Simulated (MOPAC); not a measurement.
CH5InS: frequency calculation (part 1 of 2)

System: CH5InS.
Method: PM3, closed shell (MOPAC 23.2.5).

The geometry was optimised with PM3.

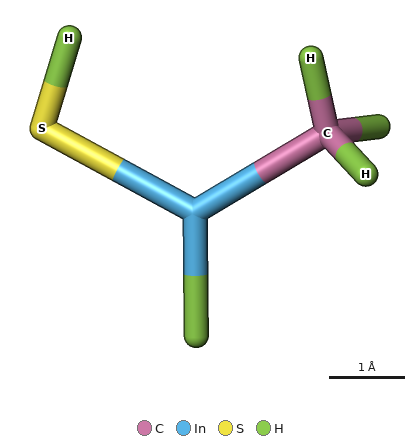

**Figure 1.** The structure as given in the input (stick view, seen at a tilt). Sticks mark near contacts. Bond lengths as drawn: C–H 1.09 to 1.10 Å, C–In 2.16 Å, H–In 1.69 Å, H–S 1.31 Å and In–S 2.36 Å.

**Input file (mol.mop)**
```
THERMO(200,600,200) FORCE SINGLET PM3 AUX(PRECISION=6) THREADS=1
CH5InS charge 0
[CH3][InH][SH]
C -0.661372 1 1.093706 1 0.245321 1
In 0.663460 1 -0.279487 1 -0.762206 1
S 1.065379 1 -2.441394 1 0.095808 1
H -1.588622 1 1.189173 1 -0.332912 1
H -0.915319 1 0.761865 1 1.253608 1
H -0.197757 1 2.084201 1 0.307279 1
H 1.451159 1 0.132195 1 -2.202955 1
H 0.315844 1 -2.394360 1 1.172821 1
```

Machine: 1 thread of Intel Xeon (Granite Rapids), 96 GiB of memory available, shared host.

Launched with:
```bash
mopac mol.mop
```

**Log**
```
MOPAC v23.2.5
PM3 CALCULATION RESULTS

 *  PM3        - The PM3 Hamiltonian to be used
 *  SINGLET    - SPIN STATE DEFINED AS A SINGLET
 *  FORCE      - FORCE CALCULATION SPECIFIED
 *  THREADS=1  - MULTI-THREADING NOT USED
 *  AUX        - OUTPUT AUXILIARY INFORMATION
 *  THERMO     - THERMODYNAMIC QUANTITIES TO BE CALCULATED
THERMO(200,600,200) FORCE SINGLET PM3 AUX(PRECISION=6) THREADS=1
 CH5InS charge 0
 [CH3][InH][SH]
   ATOM   CHEMICAL          X               Y               Z
  NUMBER   SYMBOL      (ANGSTROMS)     (ANGSTROMS)     (ANGSTROMS)

     1       C         -0.66137200  *   1.09370600  *   0.24532100  *
     2      In          0.66346000  *  -0.27948700  *  -0.76220600  *
     3       S          1.06537900  *  -2.44139400  *   0.09580800  *
     4       H         -1.58862200  *   1.18917300  *  -0.33291200  *
     5       H         -0.91531900  *   0.76186500  *   1.25360800  *
     6       H         -0.19775700  *   2.08420100  *   0.30727900  *
     7       H          1.45115900  *   0.13219500  *  -2.20295500  *
     8       H          0.31584400  *  -2.39436000  *   1.17282100  *

          CARTESIAN COORDINATES

    NO.       ATOM           X           Y           Z

     1         C         -0.6614      1.0937      0.2453
     2        In          0.6635     -0.2795     -0.7622
     3         S          1.0654     -2.4414      0.0958
     4         H         -1.5886      1.1892     -0.3329
     5         H         -0.9153      0.7619      1.2536
     6         H         -0.1978      2.0842      0.3073
     7         H          1.4512      0.1322     -2.2030
     8         H          0.3158     -2.3944      1.1728

           Empirical Formula: C H5 In S  =     8 atoms

      MOLECULAR POINT GROUP   :   C1

 SINGLET STATE CALCULATION

      RHF CALCULATION, NO. OF DOUBLY OCCUPIED LEVELS = 9

          HEAT OF FORMATION =       0.535694 KCALS/MOLE

          CARTESIAN COORDINATE DERIVATIVES

   NUMBER  ATOM         X            Y            Z

     1       C     -0.000862    -0.001579    -0.001709
     2      In      0.000735    -0.001291    -0.020058
     3       S     -0.000907    -0.000181     0.018231
     4       H      0.002886     0.033903     0.011136
     5       H      0.000702    -0.006814    -0.031540
     6       H     -0.002467    -0.023982     0.024998
     7       H      0.000787     0.000135    -0.016547
     8       H     -0.000874    -0.000191     0.015490

 DIPOLE           X         Y         Z       TOTAL
 POINT-CHG.    -0.160     1.073     0.023     1.085
 HYBRID        -1.603     0.403     0.001     1.652
 SUM           -1.762     1.476     0.024     2.298

          GRADIENT NORM =   0.06920

          MOLECULAR WEIGHT =  163.93

          ROTATIONAL CONSTANTS IN CM(-1)

          A =    0.36943751   B =    0.08534293   C =    0.07024333

           PRINCIPAL MOMENTS OF INERTIA IN UNITS OF 10**(-40)*GRAM-CM**2

          A =       75.7713   B =      328.0032   C =      398.5112

          ORIENTATION OF MOLECULE IN FORCE CALCULATION

    NO.       ATOM         X         Y         Z

     1          C      -2.1987   -0.4035   -0.0002
     2         In      -0.0409   -0.4035   -0.0002
     3          S       1.1810    1.6160   -0.0002
     4          H      -2.5588   -0.7181    0.9871
     5          H      -2.6142    0.5810   -0.2222
     6          H      -2.5733   -1.1186   -0.7406
     7          H       0.8535   -1.8408    0.0120
     8          H       0.1880    2.4749   -0.0110

    FIRST DERIVATIVES WILL BE USED IN THE CALCULATION OF SECOND DERIVATIVES

          ESTIMATED TIME TO COMPLETE CALCULATION =        0.00 SECONDS

    FOR POINT-GROUP C1   THERE ARE   1 UNIQUE SYMMETRY FUNCTIONS.

 STEP:   1 TIME =     0.00 SECS, INTEGRAL =      0.00 TIME LEFT: 172800.00
 STEP:   2 TIME =     0.00 SECS, INTEGRAL =      0.00 TIME LEFT: 172800.00
 STEP:   3 TIME =     0.00 SECS, INTEGRAL =      0.00 TIME LEFT: 172800.00
 STEP:   4 TIME =     0.00 SECS, INTEGRAL =      0.00 TIME LEFT: 172800.00
 STEP:   5 TIME =     0.00 SECS, INTEGRAL =      0.00 TIME LEFT: 172800.00
 STEP:   6 TIME =     0.00 SECS, INTEGRAL =      0.00 TIME LEFT: 172800.00
 STEP:   7 TIME =     0.00 SECS, INTEGRAL =      0.01 TIME LEFT: 172799.99
 STEP:   8 TIME =     0.00 SECS, INTEGRAL =      0.01 TIME LEFT: 172799.99
 STEP:   9 TIME =     0.00 SECS, INTEGRAL =      0.01 TIME LEFT: 172799.99
 STEP:  10 TIME =     0.00 SECS, INTEGRAL =      0.01 TIME LEFT: 172799.99
 STEP:  11 TIME =     0.00 SECS, INTEGRAL =      0.01 TIME LEFT: 172799.99
 STEP:  12 TIME =     0.00 SECS, INTEGRAL =      0.01 TIME LEFT: 172799.99
 STEP:  13 TIME =     0.00 SECS, INTEGRAL =      0.02 TIME LEFT: 172799.98
 STEP:  14 TIME =     0.00 SECS, INTEGRAL =      0.02 TIME LEFT: 172799.98
 STEP:  15 TIME =     0.00 SECS, INTEGRAL =      0.02 TIME LEFT: 172799.98
 STEP:  16 TIME =     0.00 SECS, INTEGRAL =      0.02 TIME LEFT: 172799.98
 STEP:  17 TIME =     0.00 SECS, INTEGRAL =      0.02 TIME LEFT: 172799.98
 STEP:  18 TIME =     0.00 SECS, INTEGRAL =      0.02 TIME LEFT: 172799.98
 STEP:  19 TIME =     0.00 SECS, INTEGRAL =      0.02 TIME LEFT: 172799.98
 STEP:  20 TIME =     0.00 SECS, INTEGRAL =      0.02 TIME LEFT: 172799.98
 STEP:  21 TIME =     0.00 SECS, INTEGRAL =      0.02 TIME LEFT: 172799.98
 STEP:  22 TIME =     0.00 SECS, INTEGRAL =      0.03 TIME LEFT: 172799.97
 STEP:  23 TIME =     0.00 SECS, INTEGRAL =      0.03 TIME LEFT: 172799.97
 STEP:  24 TIME =     0.00 SECS, INTEGRAL =      0.03 TIME LEFT: 172799.97

(To convert to Hartree/Bohr^2, multiply by (10^(-21) x N x a0^2)/(4.184 x 627.51) =  0.0642)

           FORCE MATRIX IN MILLIDYNES/ANGSTROM

                  C  1      In  2       S  3       H  4       H  5       H  6
 ------------------------------------------------------------------------------
     C    1  11.383649
    In    2   1.404421   4.295515
     S    3   0.184723   0.661956   2.041426
     H    4   4.734053   0.366966   0.045720   5.467010
     H    5   4.943067   0.373225   0.012201   0.571667   5.647371
     H    6   4.801154   0.365480   0.051937   0.581978   0.560262   5.523169
     H    7   0.126963   2.184990   0.101963   0.016143   0.034585   0.013283
     H    8   0.049551   0.381943   1.589379   0.013712   0.006135   0.012796

                  H  7       H  8
 ------------------------------
     H    7   2.264629
     H    8   0.067103   1.711602

          HEAT OF FORMATION =       0.535694 KCALS/MOLE

          ZERO POINT ENERGY      30.901 KCAL/MOL

           NORMAL COORDINATE ANALYSIS (Total motion = 1 Angstrom)

   Root No.       1         2         3         4         5         6         7         8

                 1 A       2 A       3 A       4 A       5 A       6 A       7 A       8 A

                  32.6     102.5     236.3     287.0     479.1     490.2     532.3     733.9

           1    0.0007    0.0146   -0.0519   -0.0011   -0.0018    0.0391    0.2055   -0.0058
           2    0.0074    0.1430   -0.0498   -0.0009    0.0006    0.0061    0.0039   -0.0018
           3    0.0122   -0.0017   -0.0003   -0.0262    0.0032    0.0007   -0.0041   -0.0607
           4    0.0009    0.0151   -0.0563    0.0001    0.0007   -0.0095   -0.0241    0.0006
           5   -0.0017   -0.0286   -0.0850    0.0001    0.0002   -0.0031    0.0009    0.0001
           6   -0.0057    0.0008   -0.0000    0.0105   -0.0061   -0.0006    0.0005    0.0045
           7   -0.0036   -0.0560    0.2206    0.0002    0.0002   -0.0024    0.0000   -0.0001
           8    0.0020    0.0345    0.3241   -0.0001    0.0006   -0.0078    0.0018   -0.0001
           9    0.0134   -0.0018    0.0001   -0.0243   -0.0093   -0.0007   -0.0003   -0.0029
          10    0.0126   -0.0187   -0.0376   -0.0670    0.0180    0.0067    0.2058    0.3788
          11    0.3112    0.1381   -0.0538    0.0149   -0.0079    0.0357   -0.0183    0.0030
          12    0.1139   -0.0156    0.0046   -0.0474    0.0083   -0.0011    0.0001    0.0958
          13    0.0092    0.1055   -0.0551    0.0171   -0.0180    0.1191    0.1077   -0.0760
          14   -0.0530    0.1905   -0.0525   -0.0006   -0.0062    0.0451   -0.0300    0.0064
          15   -0.2747    0.0360   -0.0007   -0.0629    0.0077    0.0039    0.0056    0.1200
          16   -0.0202   -0.0519   -0.0370    0.0443   -0.0037   -0.0268    0.1949   -0.3002
          17   -0.2093    0.2080   -0.0593   -0.0092   -0.0035    0.0448   -0.0216    0.0023
          18    0.2339   -0.0306    0.0003   -0.0424    0.0078   -0.0030    0.0128    0.0999
          19    0.0028   -0.0265    0.0596    0.0059   -0.0497    0.5053   -0.1768    0.0038
          20   -0.0006   -0.0516   -0.0075    0.0006   -0.0270    0.3176   -0.0979    0.0018
          21   -0.0185    0.0007    0.0012   -0.3465    0.4794    0.0477   -0.0161   -0.0470
          22   -0.0059   -0.1181    0.0882   -0.0018   -0.0123    0.0918   -0.0376    0.0031
          23   -0.0007   -0.0329    0.1361    0.0024   -0.0060    0.0807   -0.0341    0.0034
          24    0.0202   -0.0023    0.0002    0.3817    0.4466    0.0364    0.0015    0.0348

   Root No.       9        10        11        12        13        14        15        16

                 9 A      10 A      11 A      12 A      13 A      14 A      15 A      16 A

                 786.4     825.4    1274.2    1377.1    1379.9    1697.4    1957.5    3093.9

           1    0.0091    0.0026   -0.0597    0.0054   -0.0041    0.0004    0.0009    0.0014
           2   -0.0539    0.0166   -0.0055   -0.0432    0.0052   -0.0001   -0.0011   -0.0011
           3    0.0016    0.0000    0.0034   -0.0055   -0.0445   -0.0000    0.0000   -0.0556
           4   -0.0002    0.0025   -0.0011    0.0000   -0.0000   -0.0001    0.0044    0.0000
           5    0.0027   -0.0052    0.0001   -0.0001    0.0000   -0.0009   -0.0070   -0.0000
           6   -0.0002    0.0001   -0.0000   -0.0000   -0.0002    0.0000    0.0001   -0.0001
           7   -0.0016   -0.0213   -0.0006    0.0000   -0.0001    0.0209    0.0004   -0.0000
           8    0.0021    0.0024   -0.0003    0.0000   -0.0001   -0.0187   -0.0005   -0.0000
           9   -0.0001   -0.0002   -0.0000   -0.0000    0.0001    0.0002    0.0000   -0.0000
          10   -0.1135    0.0298    0.2913   -0.0005   -0.1397   -0.0011   -0.0005   -0.1733
          11    0.0816   -0.0230   -0.0019    0.4018    0.0886    0.0007    0.0006   -0.1575
          12   -0.0034   -0.0016    0.1097    0.1296   -0.0391   -0.0003   -0.0002    0.4654
          13    0.3368   -0.0960    0.2803   -0.1564    0.0687   -0.0019    0.0045    0.0289
          14    0.0951   -0.0283    0.1104   -0.0460    0.1253   -0.0007   -0.0002   -0.0683
          15    0.0019   -0.0010   -0.0388    0.1648    0.3963    0.0003    0.0001   -0.0129
          16   -0.2312    0.0682    0.2878    0.0895    0.1228   -0.0009   -0.0019    0.1229
          17    0.0903   -0.0233   -0.0425    0.1718   -0.2767    0.0003    0.0005    0.2393
          18   -0.0062    0.0020   -0.1088   -0.2274    0.1883    0.0001   -0.0001    0.2198
          19   -0.0955   -0.0909   -0.0066    0.0007    0.0001    0.0051   -0.5154    0.0002
          20   -0.0596   -0.0573   -0.0033    0.0002    0.0002   -0.0036    0.8273    0.0001
          21    0.0084   -0.0019   -0.0002    0.0025    0.0053   -0.0000   -0.0070   -0.0004
          22    0.0624    0.4516    0.0023    0.0005    0.0006   -0.6617   -0.0076    0.0000
          23    0.0636    0.4516    0.0047   -0.0005    0.0007    0.6957   -0.0009    0.0001
          24   -0.0002    0.0014    0.0002   -0.0002   -0.0011   -0.0077   -0.0001    0.0002

   Root No.      17        18

                17 A      18 A

                3126.1    3204.0

           1   -0.0038    0.0234
           2   -0.0492   -0.0108
           3    0.0001    0.0043
           4   -0.0001    0.0002
           5   -0.0001   -0.0000
           6   -0.0000    0.0000
           7    0.0000   -0.0000
           8    0.0000   -0.0000
           9   -0.0000    0.0000
          10    0.0658   -0.0683
          11    0.0371   -0.0770
          12   -0.1948    0.2307
          13   -0.1412   -0.1517
          14    0.3196    0.3984
          15   -0.0772   -0.0896
          16    0.1293   -0.0831
          17    0.2370   -0.1917
          18    0.2713   -0.1934
          19   -0.0006   -0.0004
          20   -0.0001    0.0000
          21    0.0004    0.0001
          22   -0.0001    0.0002
          23   -0.0001    0.0001
          24   -0.0001   -0.0000

           MASS-WEIGHTED COORDINATE ANALYSIS (NORMAL COORDINATES)

   Root No.       1         2         3         4         5         6         7         8

                 1 A       2 A       3 A       4 A       5 A       6 A       7 A       8 A

                  32.6     102.5     236.3     287.0     479.1     490.2     532.3     733.9

           1    0.0043    0.0630   -0.0721   -0.0066   -0.0093    0.2063    0.8434   -0.0354
           2    0.0466    0.6186   -0.0691   -0.0053    0.0030    0.0324    0.0162   -0.0112
           3    0.0765   -0.0072   -0.0005   -0.1599    0.0169    0.0035   -0.0170   -0.3686
           4    0.0183    0.2017   -0.2418    0.0013    0.0113   -0.1558   -0.3056    0.0106
           5   -0.0340   -0.3822   -0.3648    0.0011    0.0033   -0.0499    0.0110    0.0015
           6   -0.1105    0.0104   -0.0001    0.1989   -0.0976   -0.0098    0.0062    0.0843
           7   -0.0368   -0.3959    0.5005    0.0020    0.0019   -0.0203    0.0001   -0.0014
           8    0.0204    0.2442    0.7353   -0.0013    0.0055   -0.0675    0.0117   -0.0012
           9    0.1381   -0.0126    0.0002   -0.2417   -0.0793   -0.0064   -0.0021   -0.0285
          10    0.0229   -0.0235   -0.0151   -0.1184    0.0271    0.0102    0.2447    0.6661
          11    0.5673    0.1731   -0.0216    0.0264   -0.0120    0.0546   -0.0217    0.0052
          12    0.2076   -0.0195    0.0018   -0.0837    0.0125   -0.0018    0.0001    0.1684
          13    0.0167    0.1323   -0.0222    0.0302   -0.0270    0.1821    0.1280   -0.1337
          14   -0.0966    0.2388   -0.0211   -0.0011   -0.0093    0.0689   -0.0356    0.0113
          15   -0.5008    0.0451   -0.0003   -0.1112    0.0116    0.0060    0.0067    0.2109
          16   -0.0368   -0.0650   -0.0149    0.0782   -0.0056   -0.0410    0.2318   -0.5278
          17   -0.3816    0.2607   -0.0238   -0.0162   -0.0053    0.0686   -0.0257    0.0041
          18    0.4265   -0.0384    0.0001   -0.0750    0.0118   -0.0046    0.0152    0.1756
          19    0.0051   -0.0332    0.0240    0.0104   -0.0749    0.7730   -0.2102    0.0067
          20   -0.0011   -0.0646   -0.0030    0.0011   -0.0407    0.4859   -0.1164    0.0031
          21   -0.0336    0.0009    0.0005   -0.6121    0.7220    0.0729   -0.0192   -0.0826
          22   -0.0107   -0.1480    0.0355   -0.0033   -0.0186    0.1404   -0.0447    0.0054
          23   -0.0013   -0.0412    0.0548    0.0042   -0.0091    0.1235   -0.0406    0.0059
          24    0.0368   -0.0029    0.0001    0.6742    0.6726    0.0557    0.0018    0.0612

   Root No.       9        10        11        12        13        14        15        16

                 9 A      10 A      11 A      12 A      13 A      14 A      15 A      16 A

                 786.4     825.4    1274.2    1377.1    1379.9    1697.4    1957.5    3093.9
```

The MOPAC run behind this (8 atoms in its input) needed 0.06 s (wall time) on one thread of Intel Xeon 6975P-C (Granite Rapids). The machine was shared, so the time is rough.
